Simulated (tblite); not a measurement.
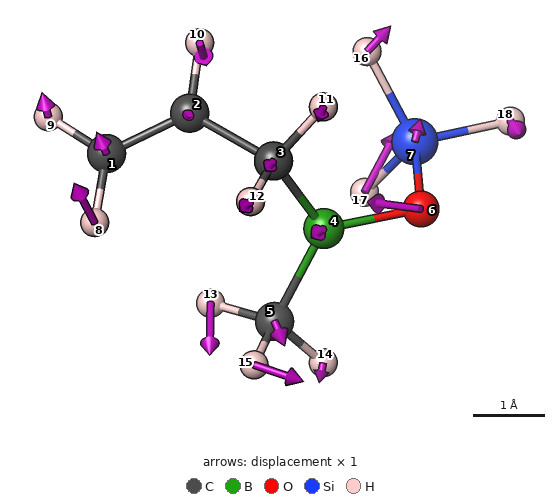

A relaxation of C4H11BOSi. The starting structure is drawn; purple arrows show the displacements, at their true length. The two geometries are superimposed by the best rigid fit.

A ball-and-stick model, seen at a tilt.

The calculation used tblite 0.8.0, GFN2-xTB geometry optimisation, gas phase. 

Question: What did the optimiser do to the structure, and how much energy did it gain?

Answer: The largest move after the best rigid fit is that of O6, 1.11 Å. Largest moves by element: O 1.11 Å, H 1.09 Å, C 0.44 Å, Si 0.36 Å, B 0.34 Å. Among the contacts that change: B4–Si7 2.553 → 2.867 Å, B4–O6 1.465 → 1.323 Å, O6–Si7 1.727 → 1.611 Å, C3–H12 1.118 → 1.090 Å. Among the angles between lasting bonds that change: B4–O6–Si7 106.0° → 155.3°, O6–Si7–H17 110.4° → 104.1°, H17–Si7–H18 109.0° → 114.1°. Among other motions, groups turn about B4–O6 by about 85°, O6–Si7 by about 70°, C3–B4 by about 35°. The energy falls by 93.5 kJ/mol in 138 geometry steps.

The GFN2-xTB geometry optimisation behind this (18 atoms in its input) took 1.6 s of wall time on one thread of Arm Neoverse N1, with a peak memory of 0.18 GiB. The host was shared with other jobs, which can slow a run.
